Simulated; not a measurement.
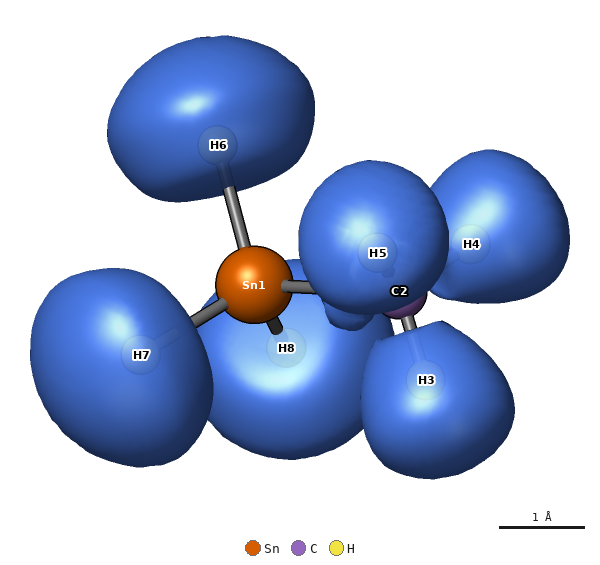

Figure 1: CH₆Sn. Isosurface of the ELF at 0.8 (blue), seen at an oblique angle. Only the valence region is drawn (cores and ρ < 0.01 e/Å³ removed).

Core potentials replace the inner electrons of Sn.

Method: RKS PBE-D4/def2-SVP.

The calculation's input:

```
crystal:
  periodic: [false, false, false]
  atoms:
    - { symbol: Sn, position_ang: [0.230364, -0.004853, 0.04428] }
    - { symbol: C, position_ang: [1.064903, -0.019272, 2.017585] }
    - { symbol: H, position_ang: [0.403473, -0.139521, 2.897357] }
    - { symbol: H, position_ang: [1.798402, -0.845149, 2.002825] }
    - { symbol: H, position_ang: [1.59187, 0.948429, 2.101872] }
    - { symbol: H, position_ang: [1.937387, 0.12745, -0.172384] }
    - { symbol: H, position_ang: [-0.673822, 1.389592, -0.412611] }
    - { symbol: H, position_ang: [-0.494175, -1.456676, -0.540625] }
basis:
  gaussian: { orbitals: def2-SVP }
hamiltonian:
  xc: pbe
  dispersion: d4
relax:
  f_tol: 0.03
  max_steps: 50
output:
  orbitals: {}
```

Command:

```sh
dft run input.yaml --threads 1 --pin off --max-ram 2048MiB --backend cpu --events-out ev --progress --plain --runs-dir out
```

The fields are those of the run's last geometry, not of the input's.

**What do the ELF domains correspond to?**

At this value the surface marks out six regions around hydrogen nuclei and one lobe of the valence shell of C pointing towards Sn (polar bonds).

Values along some short contacts:
C–Sn (2.17 Å): the ELF peaks at about 0.90 in the valence shell of C, 0.7 Å from its nucleus, and drops to about 0.15 between the two atoms. C–H (1.11 Å): the ELF climbs to about 1 towards the hydrogen, as it does in any bond to H: a covalent bond by its length.

Time and hardware: the PBE-D4/def2-SVP relaxation behind this (8 atoms in its input) took 12 s of wall time on one thread of Intel Xeon Platinum 8488C (Sapphire Rapids), with a peak memory of 0.14 GiB. The host was shared, so the time is rough. The program was a development build.
